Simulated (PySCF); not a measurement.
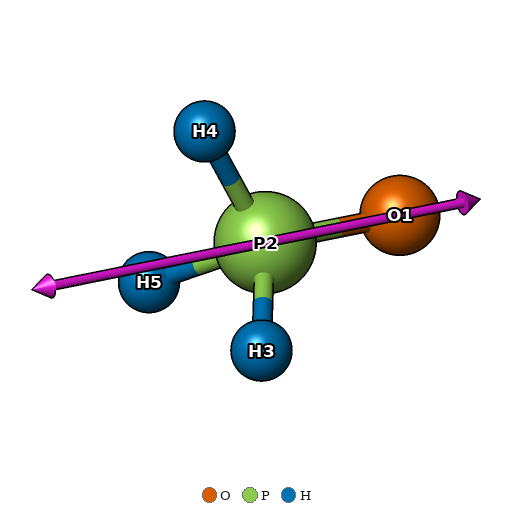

The double arrow shows the direction of the transition dipole to excited singlet state 9 (its length means nothing). Computed geometry: PBE0-D3(BJ)/def2-SVP optimisation. No frequency run is at hand to confirm it as a minimum. Properties computed with TDDFT LC-wPBE/def2-SVPD, vertical, gas phase, core orbitals frozen in the response (PySCF 2.14.0).

> How is the transition polarised?

Nearly parallel to the O1–P2 bond.

> Give its energy, strength and character.

10.20 eV (122 nm), oscillator strength 0.26, mainly HOMO−2 → LUMO+1 (weight 0.74); transition dipole 2.58 D.

Timing: the TDDFT LC-wPBE/def2-SVPD run behind this (5 atoms in its input) took 8.4 s of wall time on one thread of Arm Neoverse N1, with a peak memory of 0.31 GiB. The host was shared with other jobs.
